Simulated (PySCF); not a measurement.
# C8H6O3− (doublet): open-shell or spin-flip excitations

What do calculations give for the open-shell or spin-flip excitations of C8H6O3− (doublet) (`CC(=O)c1cc([O-])ccc1[O]`)?

Computed with PySCF 2.14.0 and routines of our own; the level stands in each step. Atoms count from 0.

### 1 The system as given

17 atoms, charge -1, multiplicity 2; geometry from: GFN2-xTB.

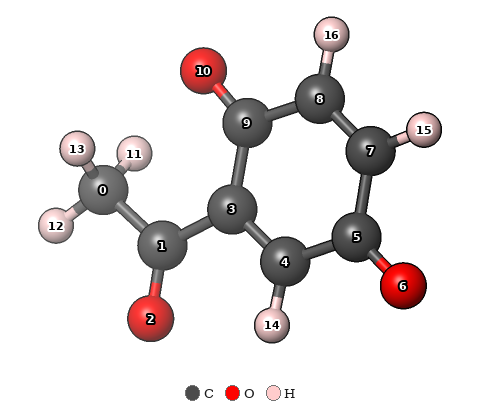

The starting geometry (carbon dark grey, oxygen red, hydrogen pink).

### 2 Open-shell or spin-flip excitations: unrestricted TDA PBE0/def2-SVP in toluene

The job: settings as JSON, then the geometry in Å.

```
{"job": {"kind": "uabs", "xc": "PBE0", "basis": "def2-SVP", "nstates": 10, "tda": true, "solvent": "toluene", "pol": false}, "charge": -1, "multiplicity": 2}
C      2.706521     0.175763     0.249195
C      1.600845    -0.811793    -0.043339
O      1.881257    -1.985785    -0.264188
C      0.220546    -0.321028    -0.051448
C     -0.769832    -1.244007    -0.326858
C     -2.168117    -0.945683    -0.374543
O     -3.045180    -1.803131    -0.629431
C     -2.498625     0.437024    -0.103425
C     -1.550317     1.358688     0.168469
C     -0.131461     1.067152     0.216035
O      0.682935     1.977409     0.471810
H      2.533059     0.653377     1.210331
H      3.665514    -0.341874     0.248751
H      2.703576     0.963309    -0.501015
H     -0.469165    -2.265826    -0.520779
H     -3.547759     0.708796    -0.127532
H     -1.820794     2.389639     0.368054
```

With the program's defaults for keys left out, this is: unrestricted TDA PBE0/def2-SVP, vertical, IEF-PCM toluene (non-equilibrium linear response), core orbitals frozen in the response.

The run is started by

```bash
> OMP_NUM_THREADS=1 python excited_run.py task.json out
```

The driver reads the jobs from task.json and runs them one after another.

What it wrote:

```text
coarse grid: 15672 points
cycle   1  E = -532.8004168210  dE =  1.968e+00  |g| = 9.132e-01  |ddm| = 3.639e+00
cycle   2  E = -531.7577741488  dE =  1.043e+00  |g| = 1.851e+00  |ddm| = 4.797e+00
cycle   3  E = -533.1186909666  dE = -1.361e+00  |g| = 1.881e-01  |ddm| = 3.733e+00
cycle   4  E = -533.1364376717  dE = -1.775e-02  |g| = 7.042e-02  |ddm| = 3.269e-01
cycle   5  E = -533.1388988335  dE = -2.461e-03  |g| = 2.641e-02  |ddm| = 1.137e-01
cycle   6  E = -533.1392659038  dE = -3.671e-04  |g| = 1.072e-02  |ddm| = 3.912e-02
cycle   7  E = -533.1393545039  dE = -8.860e-05  |g| = 5.922e-03  |ddm| = 2.409e-02
cycle   8  E = -533.1393955454  dE = -4.104e-05  |g| = 3.026e-03  |ddm| = 1.618e-02
cycle   9  E = -533.1394025100  dE = -6.965e-06  |g| = 1.162e-03  |ddm| = 8.358e-03
final grid: 155520 points
cycle  10  E = -533.2340840436  dE = -2.263e-05  |g| = 9.199e-03  |ddm| = 4.890e-02
cycle  11  E = -533.2339828230  dE =  1.012e-04  |g| = 1.831e-02  |ddm| = 3.301e-02
cycle  12  E = -533.2341197207  dE = -1.369e-04  |g| = 9.110e-04  |ddm| = 2.363e-02
cycle  13  E = -533.2341201262  dE = -4.055e-07  |g| = 1.981e-04  |ddm| = 1.365e-03
cycle  14  E = -533.2341201567  dE = -3.047e-08  |g| = 1.488e-04  |ddm| = 4.664e-04
cycle  15  E = -533.2341201747  dE = -1.805e-08  |g| = 7.455e-05  |ddm| = 3.015e-04
cycle  16  E = -533.2341201824  dE = -7.718e-09  |g| = 4.033e-05  |ddm| = 2.084e-04
cycle  17  E = -533.2341201855  dE = -3.044e-09  |g| = 1.692e-05  |ddm| = 1.478e-04
cycle  18  E = -533.2341201859  dE = -4.654e-10  |g| = 1.031e-05  |ddm| = 6.239e-05
converged SCF energy = -533.2341201859

<S^2> of the reference = 0.7646 (exact 0.7500)

Excitations
state   eV       nm        f      <S^2>   main configurations
  1   1.9998    620.0   0.00000   0.799   Hb->Lb 0.72, H-1b->Lb 0.23
  2   2.3784    521.3   0.00001   0.860   H-1b->Lb 0.71, Hb->Lb 0.22
  3   2.5413    487.9   0.12137   0.813   Ha->La 0.94
  4   3.1812    389.7   0.00017   1.379   H-3b->Lb 0.70, H-3b->L+1b 0.14
  5   3.2345    383.3   0.09201   0.943   H-2b->Lb 0.75
  6   3.3799    366.8   0.01667   0.952   H-4b->Lb 0.81
  7   3.7914    327.0   0.00006   1.769   H-1a->La 0.57, H-3a->La 0.27, H-3b->Lb 0.10
  8   4.0834    303.6   0.00007   2.158   H-3a->La 0.44, H-1a->La 0.22, H-2a->La 0.20
  9   4.0866    303.4   0.00740   2.112   H-4a->La 0.34, Ha->L+1a 0.26, H-4b->L+1b 0.18, H-2b->L+1b 0.11
 10   4.2947    288.7   0.00000   2.055   H-2a->La 0.56, Hb->L+1b 0.30
```

It took 46 s on 1 thread of AMD EPYC 7B13, shared host; peak memory 0.85 GiB.

From this job:

| quantity | value |
| --- | --- |
| ⟨S²⟩ | 0.765 |

Löwdin spin populations:

C0 0.00; C1 0.01; O2 0.03; C3 0.05; C4 0.20; C5 0.05; O6 0.31; C7 0.03; C8 0.06; C9 0.05; O10 0.21; H11 0.00; H12 0.00; H13 0.00; H14 0.00; H15 0.00; H16 0.00

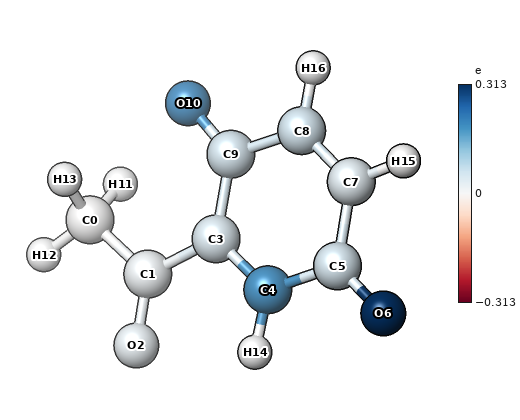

Löwdin spin populations, as colours on the atoms.

### 3 Open-shell or spin-flip excitations: unrestricted TDA PBE0/def2-SVP

Settings changed since step 2:

```diff
@@ -1,2 +1,2 @@
-{"job": {"kind": "uabs", "xc": "PBE0", "basis": "def2-SVP", "nstates": 10, "tda": true, "solvent": "toluene", "pol": false}, "charge": -1, "multiplicity": 2}
+{"job": {"kind": "uabs", "xc": "PBE0", "basis": "def2-SVP", "nstates": 10, "tda": true}, "charge": -1, "multiplicity": 2}
 C      2.706521     0.175763     0.249195
```

Method: unrestricted TDA PBE0/def2-SVP, vertical, gas phase, core orbitals frozen in the response.

What it wrote:

```text
coarse grid: 15672 points
cycle   1  E = -532.7408225411  dE =  2.027e+00  |g| = 9.244e-01  |ddm| = 3.637e+00
cycle   2  E = -531.5084857024  dE =  1.232e+00  |g| = 1.972e+00  |ddm| = 5.336e+00
cycle   3  E = -533.0664266885  dE = -1.558e+00  |g| = 2.147e-01  |ddm| = 4.258e+00
cycle   4  E = -533.0887198842  dE = -2.229e-02  |g| = 8.952e-02  |ddm| = 4.135e-01
cycle   5  E = -533.0921946925  dE = -3.475e-03  |g| = 4.275e-02  |ddm| = 1.676e-01
cycle   6  E = -533.0930651814  dE = -8.705e-04  |g| = 1.455e-02  |ddm| = 6.775e-02
cycle   7  E = -533.0931963355  dE = -1.312e-04  |g| = 7.166e-03  |ddm| = 2.835e-02
cycle   8  E = -533.0932585993  dE = -6.226e-05  |g| = 4.383e-03  |ddm| = 2.173e-02
cycle   9  E = -533.0932730950  dE = -1.450e-05  |g| = 2.259e-03  |ddm| = 1.226e-02
cycle  10  E = -533.0932756478  dE = -2.553e-06  |g| = 7.838e-04  |ddm| = 4.464e-03
final grid: 155520 points
cycle  11  E = -533.1880007555  dE = -1.914e-05  |g| = 9.697e-03  |ddm| = 4.886e-02
cycle  12  E = -533.1878740117  dE =  1.267e-04  |g| = 2.011e-02  |ddm| = 3.680e-02
cycle  13  E = -533.1880397961  dE = -1.658e-04  |g| = 1.008e-03  |ddm| = 2.715e-02
cycle  14  E = -533.1880402788  dE = -4.827e-07  |g| = 2.891e-04  |ddm| = 1.552e-03
cycle  15  E = -533.1880403146  dE = -3.574e-08  |g| = 1.732e-04  |ddm| = 6.359e-04
cycle  16  E = -533.1880403366  dE = -2.208e-08  |g| = 7.664e-05  |ddm| = 3.101e-04
cycle  17  E = -533.1880403434  dE = -6.802e-09  |g| = 4.016e-05  |ddm| = 1.998e-04
cycle  18  E = -533.1880403465  dE = -3.067e-09  |g| = 2.246e-05  |ddm| = 1.450e-04
cycle  19  E = -533.1880403472  dE = -7.356e-10  |g| = 1.118e-05  |ddm| = 7.776e-05
converged SCF energy = -533.1880403472

Static polarisability (au): isotropic 105.101, principal 46.412 116.486 152.406

<S^2> of the reference = 0.7655 (exact 0.7500)

Excitations
state   eV       nm        f      <S^2>   main configurations
  1   1.9445    637.6   0.00000   0.800   Hb->Lb 0.79, H-1b->Lb 0.16
  2   2.3944    517.8   0.00001   0.868   H-1b->Lb 0.77, Hb->Lb 0.15
  3   2.5598    484.4   0.10145   0.824   Ha->La 0.93
  4   3.2130    385.9   0.00009   1.479   H-3b->Lb 0.66, H-3b->L+1b 0.16
  5   3.2744    378.6   0.06825   0.952   H-2b->Lb 0.73
  6   3.4428    360.1   0.01058   0.978   H-4b->Lb 0.80
  7   3.7677    329.1   0.00006   1.703   H-1a->La 0.58, H-3a->La 0.22, H-3b->Lb 0.12
  8   4.0465    306.4   0.00001   2.126   H-3a->La 0.50, H-2a->La 0.21, H-1a->La 0.15
  9   4.0722    304.5   0.00532   2.123   H-4a->La 0.34, Ha->L+1a 0.24, H-4b->L+1b 0.18, H-2b->L+1b 0.12
 10   4.1977    295.4   0.00001   2.230   H-2a->La 0.67, H-1a->La 0.14, Hb->L+1b 0.08
```

It took 57 s on 1 thread of AMD EPYC 7B13, shared host; peak memory 0.74 GiB.

From this job:

| quantity | value |
| --- | --- |
| ⟨S²⟩ | 0.765 |

### 4 Open-shell or spin-flip excitations: unrestricted TDDFT PBE0/def2-SVP

Settings changed since step 3:

```diff
@@ -1,2 +1,2 @@
-{"job": {"kind": "uabs", "xc": "PBE0", "basis": "def2-SVP", "nstates": 10, "tda": true}, "charge": -1, "multiplicity": 2}
+{"job": {"kind": "uabs", "xc": "PBE0", "basis": "def2-SVP", "nstates": 10, "tda": false, "scf": {"conv": 1e-08, "fallback": true}}, "charge": -1, "multiplicity": 2}
 C      2.706521     0.175763     0.249195
```

Level: unrestricted TDDFT PBE0/def2-SVP, vertical, gas phase, core orbitals frozen in the response.

What it wrote:

```text
final grid: 155520 points
cycle   1  E = -532.8300854087  dE =  2.036e+00  |g| = 9.317e-01  |ddm| = 3.640e+00
cycle   2  E = -531.5598744599  dE =  1.270e+00  |g| = 1.994e+00  |ddm| = 5.431e+00
cycle   3  E = -533.1608095975  dE = -1.601e+00  |g| = 2.158e-01  |ddm| = 4.350e+00
cycle   4  E = -533.1832248836  dE = -2.242e-02  |g| = 9.210e-02  |ddm| = 4.226e-01
cycle   5  E = -533.1869056568  dE = -3.681e-03  |g| = 4.386e-02  |ddm| = 1.731e-01
cycle   6  E = -533.1878213022  dE = -9.156e-04  |g| = 1.473e-02  |ddm| = 6.963e-02
cycle   7  E = -533.1879569980  dE = -1.357e-04  |g| = 7.291e-03  |ddm| = 2.899e-02
cycle   8  E = -533.1880221356  dE = -6.514e-05  |g| = 4.464e-03  |ddm| = 2.225e-02
cycle   9  E = -533.1880371813  dE = -1.505e-05  |g| = 2.322e-03  |ddm| = 1.262e-02
cycle  10  E = -533.1880398776  dE = -2.696e-06  |g| = 8.016e-04  |ddm| = 4.557e-03
cycle  11  E = -533.1880400058  dE = -1.282e-07  |g| = 6.667e-04  |ddm| = 2.282e-03
cycle  12  E = -533.1880402878  dE = -2.821e-07  |g| = 1.306e-04  |ddm| = 1.566e-03
cycle  13  E = -533.1880403276  dE = -3.979e-08  |g| = 8.528e-05  |ddm| = 4.638e-04
cycle  14  E = -533.1880403390  dE = -1.136e-08  |g| = 8.745e-05  |ddm| = 2.836e-04
cycle  15  E = -533.1880403437  dE = -4.675e-09  |g| = 5.454e-05  |ddm| = 1.441e-04
converged SCF energy = -533.1880403437

Static polarisability (au): isotropic 105.101, principal 46.412 116.485 152.407

<S^2> of the reference = 0.7655 (exact 0.7500)

Excitations
state   eV       nm        f      <S^2>   main configurations
  1   1.9069    650.2   0.00000   0.803   Hb->Lb 0.79, H-1b->Lb 0.17
  2   2.3626    524.8   0.00005   0.875   H-1b->Lb 0.76, Hb->Lb 0.15
  3   2.4059    515.3   0.07324   0.824   Ha->La 0.95
  4   3.0730    403.5   0.06991   0.999   H-2b->Lb 0.78
  5   3.1801    389.9   0.00004   1.528   H-3b->Lb 0.64, H-3b->L+1b 0.17
  6   3.2794    378.1   0.00603   1.058   H-4b->Lb 0.81
  7   3.7471    330.9   0.00003   1.670   H-1a->La 0.56, H-3a->La 0.23, H-3b->Lb 0.13
  8   3.8596    321.2   0.00340   2.099   H-4a->La 0.34, Ha->L+1a 0.25, H-4b->L+1b 0.19, H-2b->L+1b 0.08
  9   4.0247    308.1   0.00001   2.126   H-3a->La 0.49, H-2a->La 0.20, H-1a->La 0.17
 10   4.1843    296.3   0.00000   2.237   H-2a->La 0.68, H-1a->La 0.14
```

Run time: 78 s. Hardware: 1 thread of AMD EPYC 7B13, shared host; peak memory 0.8 GiB.

In short:

| quantity | value |
| --- | --- |
| ⟨S²⟩ | 0.765 |

### 5 Outcome

```
                                                                                                 quantity                        value
lowest and brightest state of nearly pure spin, of 10 (step 2, unrestricted TDA PBE0/def2-SVP in toluene)  2.00 eV; 2.54 eV, f = 0.121
           lowest and brightest state of nearly pure spin, of 10 (step 3, unrestricted TDA PBE0/def2-SVP)  1.94 eV; 2.56 eV, f = 0.101
         lowest and brightest state of nearly pure spin, of 10 (step 4, unrestricted TDDFT PBE0/def2-SVP)  1.91 eV; 2.41 eV, f = 0.073
```

What this shows: States whose ⟨S²⟩ lies well above the reference's are mixtures of spin states, an artefact of the unrestricted response, and are left out of the summary. For an anion in the gas phase, states above the energy of detachment are held by the basis alone, so excitations and responses hang on it. The lowest state of nearly pure spin runs from 1.91 to 2.00 eV over the runs.
